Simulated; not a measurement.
# Molecular dynamics of CH$_{9}$FSi$_{2}$ (part 1 of 5)

CH$_{9}$FSi$_{2}$, computed with RKS PBE0/def2-SVP.

It belongs to a series of runs on one base structure; here: dynamics from the highest image of the converged band. Figures and captions count atoms from 1; the log counts them from 0 in places.

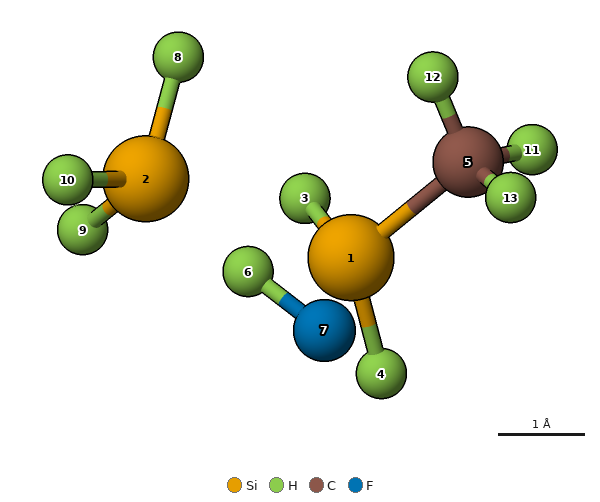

Fig. 1: The structure as given in the input (ball-and-stick view, seen on its broad side; atoms are numbered from 1 in the order of the input). Bond lengths as drawn: C–H 1.10 Å, C–Si 1.87 Å, F–H 1.18 Å and H–Si 1.49 to 1.52 Å.

Input file:
```yaml
crystal:
  periodic: [false, false, false]
  atoms:
    - { symbol: Si, position_ang: [0.152796, -0.874747, 0.198136] }
    - { symbol: Si, position_ang: [-0.490885, 1.470404, 1.159088] }
    - { symbol: H, position_ang: [-1.298834, -0.917939, 0.634375] }
    - { symbol: H, position_ang: [0.737968, -2.025314, 0.940135] }
    - { symbol: C, position_ang: [0.101666, -0.935856, -1.667502] }
    - { symbol: H, position_ang: [1.060358, 0.672808, 0.628741] }
    - { symbol: F, position_ang: [1.928213, -0.036418, 0.270514] }
    - { symbol: H, position_ang: [-1.573983, 1.687613, 0.154672] }
    - { symbol: H, position_ang: [-1.06144, 1.032206, 2.465783] }
    - { symbol: H, position_ang: [0.226545, 2.774101, 1.367304] }
    - { symbol: H, position_ang: [-0.442291, -1.838687, -1.987452] }
    - { symbol: H, position_ang: [-0.447701, -0.064565, -2.056118] }
    - { symbol: H, position_ang: [1.107587, -0.943608, -2.107575] }
basis:
  gaussian: { orbitals: def2-SVP }
hamiltonian:
  xc: pbe0
md:
  timestep: 0.5
  n_steps: 200
  ensemble: nve
  temperature: 300.0
  initial_velocities: maxwell_boltzmann
  seed: 5643
```

Run as:
```bash
dft run input.yaml --threads 2 --pin off --max-ram 3072MiB --backend cpu --events-out ev --progress --plain --runs-dir out
```

The program's output:
```
Engine: dft, x86_64-unknown-linux-gnu
Functional definition: PBE0
  parameter a = 0.25
  parameter kappa = 0.804
  parameter beta = 0.06672455060314922
  exchange = (1 - a)*pbe_x(kappa = kappa, mu = beta*pi^2/3) + a*exact_x
  correlation = pbe_c(beta = beta)
1150 factors; integrals over basis functions are off by at most 4.1e-4 eV
mean field evaluation 1: about -19631.1549 eV, gradient 4.5e1 eV
mean field evaluation 2: about -19628.7094 eV, gradient 5.7e1 eV
mean field evaluation 4: about -19635.5603 eV, gradient 2.6e0 eV
mean field evaluation 8: about -19635.5802 eV, gradient 6.7e-2 eV
mean field evaluation 16: about -19635.5802 eV, gradient 2.9e-5 eV
mean field -19635.58024748 eV, -721.5942646206 hartree, gradient 2.9e-5 eV, S^2 0.000000; 0 other end points of the search recorded, 0 dependent functions left out
the calculation of the forces begins
reference -19635.58027672 eV, -721.5942656950 hartree; 26, 26 occupied and 83, 83 virtual orbitals, 1150 factors
md step     0: t =     0.00 fs  T =   300.0 K  F+E_penalty+E_count = -19635.58024748 eV  E_kin = 0.426558 eV  conserved = -19635.15368948 eV  (25 SCF iters)
these checks for a lower state are left out or cut short: starts, cluster_reference, orbital_swaps, neighbouring_geometries, increment
1150 factors; integrals over basis functions are off by at most 4.0e-4 eV
mean field -19635.56974082 eV, -721.5938785081 hartree, gradient 7.2e-5 eV, S^2 0.000000; 0 other end points of the search recorded, 0 dependent functions left out
the calculation of the forces begins
reference -19635.56977008 eV, -721.5938795831 hartree; 26, 26 occupied and 83, 83 virtual orbitals, 1150 factors
md step     1: t =     0.50 fs  T =   292.7 K  F+E_penalty+E_count = -19635.56974082 eV  E_kin = 0.416112 eV  conserved = -19635.15362885 eV  (26 SCF iters)
[... from here on the SCF iterations and repeated set-up lines of each step are left out, up to the last step ...]
md step     2: t =     1.00 fs  T =   271.9 K  F+E_penalty+E_count = -19635.53988013 eV  E_kin = 0.386634 eV  conserved = -19635.15324609 eV  (25 SCF iters)
md step     3: t =     1.50 fs  T =   242.2 K  F+E_penalty+E_count = -19635.49702867 eV  E_kin = 0.344404 eV  conserved = -19635.15262421 eV  (26 SCF iters)
md step     4: t =     2.00 fs  T =   210.4 K  F+E_penalty+E_count = -19635.45111645 eV  E_kin = 0.299149 eV  conserved = -19635.15196795 eV  (26 SCF iters)
md step     5: t =     2.50 fs  T =   183.5 K  F+E_penalty+E_count = -19635.41245455 eV  E_kin = 0.260934 eV  conserved = -19635.15152020 eV  (25 SCF iters)
md step     6: t =     3.00 fs  T =   166.4 K  F+E_penalty+E_count = -19635.38806879 eV  E_kin = 0.236643 eV  conserved = -19635.15142614 eV  (26 SCF iters)
md step     7: t =     3.50 fs  T =   160.2 K  F+E_penalty+E_count = -19635.37949745 eV  E_kin = 0.227838 eV  conserved = -19635.15165925 eV  (26 SCF iters)
md step     8: t =     4.00 fs  T =   162.5 K  F+E_penalty+E_count = -19635.38316152 eV  E_kin = 0.231101 eV  conserved = -19635.15206023 eV  (26 SCF iters)
md step     9: t =     4.50 fs  T =   169.0 K  F+E_penalty+E_count = -19635.39274273 eV  E_kin = 0.240294 eV  conserved = -19635.15244852 eV  (26 SCF iters)
md step    10: t =     5.00 fs  T =   175.3 K  F+E_penalty+E_count = -19635.40195999 eV  E_kin = 0.249253 eV  conserved = -19635.15270695 eV  (26 SCF iters)
md step    11: t =     5.50 fs  T =   178.4 K  F+E_penalty+E_count = -19635.40644933 eV  E_kin = 0.253648 eV  conserved = -19635.15280143 eV  (25 SCF iters)
md step    12: t =     6.00 fs  T =   177.0 K  F+E_penalty+E_count = -19635.40439184 eV  E_kin = 0.251636 eV  conserved = -19635.15275561 eV  (26 SCF iters)
md step    13: t =     6.50 fs  T =   171.3 K  F+E_penalty+E_count = -19635.39621248 eV  E_kin = 0.243593 eV  conserved = -19635.15261908 eV  (26 SCF iters)
md step    14: t =     7.00 fs  T =   162.7 K  F+E_penalty+E_count = -19635.38382797 eV  E_kin = 0.231381 eV  conserved = -19635.15244672 eV  (26 SCF iters)
md step    15: t =     7.50 fs  T =   153.0 K  F+E_penalty+E_count = -19635.36979170 eV  E_kin = 0.217508 eV  conserved = -19635.15228404 eV  (26 SCF iters)
md step    16: t =     8.00 fs  T =   143.7 K  F+E_penalty+E_count = -19635.35654148 eV  E_kin = 0.204375 eV  conserved = -19635.15216679 eV  (26 SCF iters)
md step    17: t =     8.50 fs  T =   136.2 K  F+E_penalty+E_count = -19635.34582685 eV  E_kin = 0.193708 eV  conserved = -19635.15211843 eV  (26 SCF iters)
md step    18: t =     9.00 fs  T =   131.0 K  F+E_penalty+E_count = -19635.33836090 eV  E_kin = 0.186217 eV  conserved = -19635.15214371 eV  (25 SCF iters)
md step    19: t =     9.50 fs  T =   127.7 K  F+E_penalty+E_count = -19635.33374470 eV  E_kin = 0.181515 eV  conserved = -19635.15222972 eV  (25 SCF iters)
md step    20: t =    10.00 fs  T =   125.4 K  F+E_penalty+E_count = -19635.33069853 eV  E_kin = 0.178358 eV  conserved = -19635.15234061 eV  (25 SCF iters)
md step    21: t =    10.50 fs  T =   123.2 K  F+E_penalty+E_count = -19635.32765497 eV  E_kin = 0.175237 eV  conserved = -19635.15241753 eV  (26 SCF iters)
md step    22: t =    11.00 fs  T =   120.5 K  F+E_penalty+E_count = -19635.32368838 eV  E_kin = 0.171298 eV  conserved = -19635.15239056 eV  (26 SCF iters)
md step    23: t =    11.50 fs  T =   117.7 K  F+E_penalty+E_count = -19635.31956080 eV  E_kin = 0.167348 eV  conserved = -19635.15221285 eV  (26 SCF iters)
md step    24: t =    12.00 fs  T =   117.1 K  F+E_penalty+E_count = -19635.31836005 eV  E_kin = 0.166454 eV  conserved = -19635.15190646 eV  (26 SCF iters)
md step    25: t =    12.50 fs  T =   122.0 K  F+E_penalty+E_count = -19635.32504631 eV  E_kin = 0.173455 eV  conserved = -19635.15159107 eV  (26 SCF iters)
md step    26: t =    13.00 fs  T =   135.8 K  F+E_penalty+E_count = -19635.34455557 eV  E_kin = 0.193110 eV  conserved = -19635.15144566 eV  (26 SCF iters)
md step    27: t =    13.50 fs  T =   160.0 K  F+E_penalty+E_count = -19635.37908420 eV  E_kin = 0.227480 eV  conserved = -19635.15160413 eV  (26 SCF iters)
md step    28: t =    14.00 fs  T =   192.7 K  F+E_penalty+E_count = -19635.42611667 eV  E_kin = 0.274062 eV  conserved = -19635.15205418 eV  (24 SCF iters)
md step    29: t =    14.50 fs  T =   229.3 K  F+E_penalty+E_count = -19635.47862726 eV  E_kin = 0.325989 eV  conserved = -19635.15263802 eV  (24 SCF iters)
md step    30: t =    15.00 fs  T =   263.3 K  F+E_penalty+E_count = -19635.52746335 eV  E_kin = 0.374315 eV  conserved = -19635.15314877 eV  (25 SCF iters)
md step    31: t =    15.50 fs  T =   289.1 K  F+E_penalty+E_count = -19635.56451238 eV  E_kin = 0.411074 eV  conserved = -19635.15343866 eV  (24 SCF iters)
md step    32: t =    16.00 fs  T =   303.5 K  F+E_penalty+E_count = -19635.58506019 eV  E_kin = 0.431604 eV  conserved = -19635.15345570 eV  (24 SCF iters)
md step    33: t =    16.50 fs  T =   306.2 K  F+E_penalty+E_count = -19635.58867023 eV  E_kin = 0.435440 eV  conserved = -19635.15323011 eV  (24 SCF iters)
md step    34: t =    17.00 fs  T =   299.6 K  F+E_penalty+E_count = -19635.57879377 eV  E_kin = 0.425960 eV  conserved = -19635.15283409 eV  (25 SCF iters)
md step    35: t =    17.50 fs  T =   287.9 K  F+E_penalty+E_count = -19635.56166999 eV  E_kin = 0.409318 eV  conserved = -19635.15235218 eV  (25 SCF iters)
md step    36: t =    18.00 fs  T =   276.4 K  F+E_penalty+E_count = -19635.54493704 eV  E_kin = 0.393060 eV  conserved = -19635.15187753 eV  (25 SCF iters)
md step    37: t =    18.50 fs  T =   270.5 K  F+E_penalty+E_count = -19635.53612214 eV  E_kin = 0.384619 eV  conserved = -19635.15150338 eV  (25 SCF iters)
md step    38: t =    19.00 fs  T =   274.2 K  F+E_penalty+E_count = -19635.54113575 eV  E_kin = 0.389822 eV  conserved = -19635.15131350 eV  (24 SCF iters)
md step    39: t =    19.50 fs  T =   289.5 K  F+E_penalty+E_count = -19635.56295232 eV  E_kin = 0.411590 eV  conserved = -19635.15136260 eV  (26 SCF iters)
md step    40: t =    20.00 fs  T =   315.9 K  F+E_penalty+E_count = -19635.60077992 eV  E_kin = 0.449125 eV  conserved = -19635.15165527 eV  (24 SCF iters)
md step    41: t =    20.50 fs  T =   350.2 K  F+E_penalty+E_count = -19635.65003301 eV  E_kin = 0.497900 eV  conserved = -19635.15213283 eV  (24 SCF iters)
md step    42: t =    21.00 fs  T =   387.2 K  F+E_penalty+E_count = -19635.70329112 eV  E_kin = 0.550614 eV  conserved = -19635.15267732 eV  (24 SCF iters)
md step    43: t =    21.50 fs  T =   421.3 K  F+E_penalty+E_count = -19635.75217021 eV  E_kin = 0.599037 eV  conserved = -19635.15313350 eV  (24 SCF iters)
md step    44: t =    22.00 fs  T =   447.6 K  F+E_penalty+E_count = -19635.78973419 eV  E_kin = 0.636381 eV  conserved = -19635.15335349 eV  (24 SCF iters)
md step    45: t =    22.50 fs  T =   463.8 K  F+E_penalty+E_count = -19635.81274866 eV  E_kin = 0.659493 eV  conserved = -19635.15325606 eV  (24 SCF iters)
md step    46: t =    23.00 fs  T =   471.2 K  F+E_penalty+E_count = -19635.82285508 eV  E_kin = 0.669973 eV  conserved = -19635.15288210 eV  (24 SCF iters)
md step    47: t =    23.50 fs  T =   473.6 K  F+E_penalty+E_count = -19635.82586542 eV  E_kin = 0.673462 eV  conserved = -19635.15240313 eV  (24 SCF iters)
md step    48: t =    24.00 fs  T =   476.2 K  F+E_penalty+E_count = -19635.82914017 eV  E_kin = 0.677101 eV  conserved = -19635.15203949 eV  (24 SCF iters)
md step    49: t =    24.50 fs  T =   482.7 K  F+E_penalty+E_count = -19635.83826384 eV  E_kin = 0.686331 eV  conserved = -19635.15193314 eV  (24 SCF iters)
md step    50: t =    25.00 fs  T =   494.3 K  F+E_penalty+E_count = -19635.85491919 eV  E_kin = 0.702856 eV  conserved = -19635.15206314 eV  (25 SCF iters)
md step    51: t =    25.50 fs  T =   509.8 K  F+E_penalty+E_count = -19635.87716028 eV  E_kin = 0.724877 eV  conserved = -19635.15228323 eV  (25 SCF iters)
md step    52: t =    26.00 fs  T =   526.9 K  F+E_penalty+E_count = -19635.90157382 eV  E_kin = 0.749139 eV  conserved = -19635.15243527 eV  (24 SCF iters)
md step    53: t =    26.50 fs  T =   543.8 K  F+E_penalty+E_count = -19635.92569054 eV  E_kin = 0.773252 eV  conserved = -19635.15243890 eV  (24 SCF iters)
md step    54: t =    27.00 fs  T =   560.5 K  F+E_penalty+E_count = -19635.94928317 eV  E_kin = 0.796975 eV  conserved = -19635.15230772 eV  (24 SCF iters)
md step    55: t =    27.50 fs  T =   578.2 K  F+E_penalty+E_count = -19635.97424323 eV  E_kin = 0.822132 eV  conserved = -19635.15211162 eV  (24 SCF iters)
md step    56: t =    28.00 fs  T =   598.9 K  F+E_penalty+E_count = -19636.00354582 eV  E_kin = 0.851613 eV  conserved = -19635.15193286 eV  (24 SCF iters)
md step    57: t =    28.50 fs  T =   624.6 K  F+E_penalty+E_count = -19636.03998070 eV  E_kin = 0.888146 eV  conserved = -19635.15183473 eV  (24 SCF iters)
md step    58: t =    29.00 fs  T =   656.4 K  F+E_penalty+E_count = -19636.08512394 eV  E_kin = 0.933271 eV  conserved = -19635.15185321 eV  (24 SCF iters)
md step    59: t =    29.50 fs  T =   694.0 K  F+E_penalty+E_count = -19636.13873318 eV  E_kin = 0.986737 eV  conserved = -19635.15199617 eV  (24 SCF iters)
md step    60: t =    30.00 fs  T =   735.9 K  F+E_penalty+E_count = -19636.19859537 eV  E_kin = 1.046348 eV  conserved = -19635.15224718 eV  (24 SCF iters)
md step    61: t =    30.50 fs  T =   779.4 K  F+E_penalty+E_count = -19636.26079038 eV  E_kin = 1.108222 eV  conserved = -19635.15256815 eV  (24 SCF iters)
md step    62: t =    31.00 fs  T =   821.1 K  F+E_penalty+E_count = -19636.32032135 eV  E_kin = 1.167419 eV  conserved = -19635.15290232 eV  (24 SCF iters)
md step    63: t =    31.50 fs  T =   857.2 K  F+E_penalty+E_count = -19636.37203892 eV  E_kin = 1.218857 eV  conserved = -19635.15318184 eV  (24 SCF iters)
md step    64: t =    32.00 fs  T =   885.0 K  F+E_penalty+E_count = -19636.41173566 eV  E_kin = 1.258398 eV  conserved = -19635.15333748 eV  (24 SCF iters)
md step    65: t =    32.50 fs  T =   903.0 K  F+E_penalty+E_count = -19636.43724658 eV  E_kin = 1.283938 eV  conserved = -19635.15330840 eV  (24 SCF iters)
md step    66: t =    33.00 fs  T =   911.7 K  F+E_penalty+E_count = -19636.44935489 eV  E_kin = 1.296289 eV  conserved = -19635.15306575 eV  (24 SCF iters)
md step    67: t =    33.50 fs  T =   914.0 K  F+E_penalty+E_count = -19636.45217340 eV  E_kin = 1.299533 eV  conserved = -19635.15264018 eV  (24 SCF iters)
md step    68: t =    34.00 fs  T =   914.6 K  F+E_penalty+E_count = -19636.45257575 eV  E_kin = 1.300431 eV  conserved = -19635.15214465 eV  (24 SCF iters)
md step    69: t =    34.50 fs  T =   919.0 K  F+E_penalty+E_count = -19636.45839319 eV  E_kin = 1.306641 eV  conserved = -19635.15175233 eV  (24 SCF iters)
md step    70: t =    35.00 fs  T =   931.3 K  F+E_penalty+E_count = -19636.47576830 eV  E_kin = 1.324152 eV  conserved = -19635.15161629 eV  (24 SCF iters)
md step    71: t =    35.50 fs  T =   953.0 K  F+E_penalty+E_count = -19636.50686950 eV  E_kin = 1.355089 eV  conserved = -19635.15178047 eV  (24 SCF iters)
md step    72: t =    36.00 fs  T =   982.6 K  F+E_penalty+E_count = -19636.54922608 eV  E_kin = 1.397064 eV  conserved = -19635.15216245 eV  (24 SCF iters)
md step    73: t =    36.50 fs  T =  1015.8 K  F+E_penalty+E_count = -19636.59693383 eV  E_kin = 1.444317 eV  conserved = -19635.15261726 eV  (24 SCF iters)
md step    74: t =    37.00 fs  T =  1047.8 K  F+E_penalty+E_count = -19636.64283619 eV  E_kin = 1.489821 eV  conserved = -19635.15301556 eV  (24 SCF iters)
md step    75: t =    37.50 fs  T =  1074.1 K  F+E_penalty+E_count = -19636.68052684 eV  E_kin = 1.527244 eV  conserved = -19635.15328300 eV  (23 SCF iters)
md step    76: t =    38.00 fs  T =  1091.7 K  F+E_penalty+E_count = -19636.70557191 eV  E_kin = 1.552179 eV  conserved = -19635.15339297 eV  (23 SCF iters)
md step    77: t =    38.50 fs  T =  1099.0 K  F+E_penalty+E_count = -19636.71599735 eV  E_kin = 1.562652 eV  conserved = -19635.15334518 eV  (23 SCF iters)
md step    78: t =    39.00 fs  T =  1096.6 K  F+E_penalty+E_count = -19636.71232893 eV  E_kin = 1.559173 eV  conserved = -19635.15315627 eV  (23 SCF iters)
md step    79: t =    39.50 fs  T =  1086.2 K  F+E_penalty+E_count = -19636.69735349 eV  E_kin = 1.544495 eV  conserved = -19635.15285825 eV  (23 SCF iters)
md step    80: t =    40.00 fs  T =  1071.2 K  F+E_penalty+E_count = -19636.67559042 eV  E_kin = 1.523081 eV  conserved = -19635.15250905 eV  (23 SCF iters)
md step    81: t =    40.50 fs  T =  1055.1 K  F+E_penalty+E_count = -19636.65235663 eV  E_kin = 1.500164 eV  conserved = -19635.15219241 eV  (24 SCF iters)
md step    82: t =    41.00 fs  T =  1041.2 K  F+E_penalty+E_count = -19636.63245489 eV  E_kin = 1.480457 eV  conserved = -19635.15199772 eV  (24 SCF iters)
md step    83: t =    41.50 fs  T =  1031.6 K  F+E_penalty+E_count = -19636.61881924 eV  E_kin = 1.466841 eV  conserved = -19635.15197855 eV  (24 SCF iters)
md step    84: t =    42.00 fs  T =  1026.5 K  F+E_penalty+E_count = -19636.61171096 eV  E_kin = 1.459589 eV  conserved = -19635.15212227 eV  (24 SCF iters)
md step    85: t =    42.50 fs  T =  1024.4 K  F+E_penalty+E_count = -19636.60893962 eV  E_kin = 1.456592 eV  conserved = -19635.15234776 eV  (24 SCF iters)
md step    86: t =    43.00 fs  T =  1023.0 K  F+E_penalty+E_count = -19636.60712432 eV  E_kin = 1.454586 eV  conserved = -19635.15253824 eV  (23 SCF iters)
md step    87: t =    43.50 fs  T =  1020.4 K  F+E_penalty+E_count = -19636.60347713 eV  E_kin = 1.450883 eV  conserved = -19635.15259407 eV  (23 SCF iters)
md step    88: t =    44.00 fs  T =  1016.1 K  F+E_penalty+E_count = -19636.59730117 eV  E_kin = 1.444819 eV  conserved = -19635.15248223 eV  (24 SCF iters)
md step    89: t =    44.50 fs  T =  1011.5 K  F+E_penalty+E_count = -19636.59044596 eV  E_kin = 1.438183 eV  conserved = -19635.15226258 eV  (23 SCF iters)
md step    90: t =    45.00 fs  T =  1008.7 K  F+E_penalty+E_count = -19636.58634436 eV  E_kin = 1.434274 eV  conserved = -19635.15206996 eV  (23 SCF iters)
md step    91: t =    45.50 fs  T =  1009.9 K  F+E_penalty+E_count = -19636.58795761 eV  E_kin = 1.435916 eV  conserved = -19635.15204130 eV  (23 SCF iters)
md step    92: t =    46.00 fs  T =  1015.2 K  F+E_penalty+E_count = -19636.59572500 eV  E_kin = 1.443496 eV  conserved = -19635.15222942 eV  (24 SCF iters)
md step    93: t =    46.50 fs  T =  1022.8 K  F+E_penalty+E_count = -19636.60679356 eV  E_kin = 1.454229 eV  conserved = -19635.15256490 eV  (23 SCF iters)
md step    94: t =    47.00 fs  T =  1029.0 K  F+E_penalty+E_count = -19636.61606250 eV  E_kin = 1.463162 eV  conserved = -19635.15290059 eV  (23 SCF iters)
md step    95: t =    47.50 fs  T =  1030.6 K  F+E_penalty+E_count = -19636.61841705 eV  E_kin = 1.465325 eV  conserved = -19635.15309214 eV  (23 SCF iters)
md step    96: t =    48.00 fs  T =  1025.3 K  F+E_penalty+E_count = -19636.61093673 eV  E_kin = 1.457871 eV  conserved = -19635.15306586 eV  (24 SCF iters)
md step    97: t =    48.50 fs  T =  1013.6 K  F+E_penalty+E_count = -19636.59407659 eV  E_kin = 1.441245 eV  conserved = -19635.15283165 eV  (25 SCF iters)
md step    98: t =    49.00 fs  T =   998.0 K  F+E_penalty+E_count = -19636.57151674 eV  E_kin = 1.419046 eV  conserved = -19635.15247103 eV  (25 SCF iters)
md step    99: t =    49.50 fs  T =   982.4 K  F+E_penalty+E_count = -19636.54892489 eV  E_kin = 1.396832 eV  conserved = -19635.15209278 eV  (24 SCF iters)
md step   100: t =    50.00 fs  T =   970.9 K  F+E_penalty+E_count = -19636.53226242 eV  E_kin = 1.380469 eV  conserved = -19635.15179317 eV  (25 SCF iters)
md step   101: t =    50.50 fs  T =   966.8 K  F+E_penalty+E_count = -19636.52626602 eV  E_kin = 1.374632 eV  conserved = -19635.15163378 eV  (25 SCF iters)
md step   102: t =    51.00 fs  T =   971.8 K  F+E_penalty+E_count = -19636.53347190 eV  E_kin = 1.381833 eV  conserved = -19635.15163885 eV  (24 SCF iters)
md step   103: t =    51.50 fs  T =   986.0 K  F+E_penalty+E_count = -19636.55381962 eV  E_kin = 1.402016 eV  conserved = -19635.15180371 eV  (23 SCF iters)
md step   104: t =    52.00 fs  T =  1007.6 K  F+E_penalty+E_count = -19636.58471235 eV  E_kin = 1.432610 eV  conserved = -19635.15210195 eV  (24 SCF iters)
md step   105: t =    52.50 fs  T =  1033.1 K  F+E_penalty+E_count = -19636.62143694 eV  E_kin = 1.468951 eV  conserved = -19635.15248575 eV  (24 SCF iters)
md step   106: t =    53.00 fs  T =  1058.5 K  F+E_penalty+E_count = -19636.65791977 eV  E_kin = 1.505032 eV  conserved = -19635.15288766 eV  (24 SCF iters)
md step   107: t =    53.50 fs  T =  1079.3 K  F+E_penalty+E_count = -19636.68779514 eV  E_kin = 1.534569 eV  conserved = -19635.15322588 eV  (24 SCF iters)
md step   108: t =    54.00 fs  T =  1091.7 K  F+E_penalty+E_count = -19636.70571002 eV  E_kin = 1.552295 eV  conserved = -19635.15341485 eV  (24 SCF iters)
md step   109: t =    54.50 fs  T =  1093.8 K  F+E_penalty+E_count = -19636.70867619 eV  E_kin = 1.555288 eV  conserved = -19635.15338769 eV  (23 SCF iters)
md step   110: t =    55.00 fs  T =  1085.9 K  F+E_penalty+E_count = -19636.69710026 eV  E_kin = 1.543972 eV  conserved = -19635.15312810 eV  (23 SCF iters)
```

Cost: the PBE0/def2-SVP dynamics run behind this (13 atoms in its input) took 6.3 min on 2 threads of Intel Xeon Platinum 8488C (Sapphire Rapids), with a peak memory of 0.25 GiB. The host was shared, and the program was a development build.
